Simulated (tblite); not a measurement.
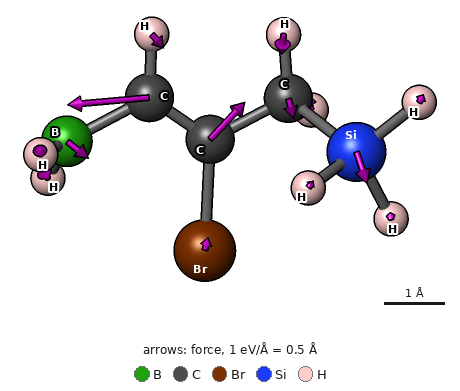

Starting geometry of C3H8BBrSi with the computed forces as purple arrows. Style: ball-and-stick. Shown face on.

Theory: GFN2-xTB geometry optimisation, gas phase in tblite. 

Is this structure relaxed? If not, where do the atoms go?

Answer. It isn't relaxed: the largest force vector, on a C atom, is 2.85 eV/Å. The final displacements have little in common with the starting forces (cosine between the two patterns 0.20). The energy falls by 56.2 kJ/mol in 107 geometry steps. The largest move after the best rigid fit is that of an H atom, 0.89 Å. Largest moves by element: H 0.89 Å, Br 0.82 Å, C 0.27 Å, B 0.14 Å, Si 0.08 Å. Some distances before and after: Br–Si 3.372 → 3.641 Å, B–Br 3.119 → 3.320 Å, B–C 1.587 → 1.531 Å, C–Si 1.888 → 1.926 Å. Among the angles between lasting bonds that change: C–C–H 124.1° → 112.9°, B–C–C 117.9° → 128.6°, C–C–C 118.2° → 126.0°. Among other motions, groups turn about B–C by about 60°, C–Si by about 25°.

Time and hardware: the GFN2-xTB geometry optimisation behind this (14 atoms in its input) needed 1.1 s on one thread of Arm Neoverse N1, with a peak memory of 0.18 GiB. The host was shared with other jobs, which can slow a run.
